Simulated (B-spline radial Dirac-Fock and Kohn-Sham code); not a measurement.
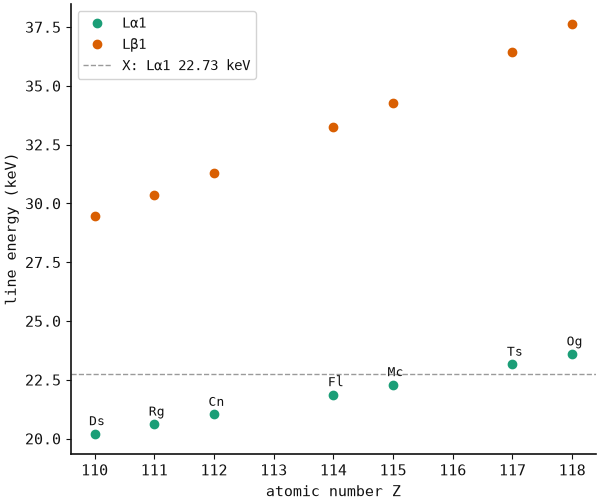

A Moseley plot: X-ray line energies of free neutral atoms against atomic number. Computed with a radial B-spline solver: Dirac–Fock ΔSCF (average of configuration, Fermi nucleus, Breit and QED terms, no correlation).

The dashed line marks the Lα1 energy of an element X that is left out of the plot. Which element is it?

Livermorium, Z = 116: Lα1 = 22.73 keV falls between Mc (22.30 keV) and Ts (23.16 keV), and √E is nearly linear in Z.
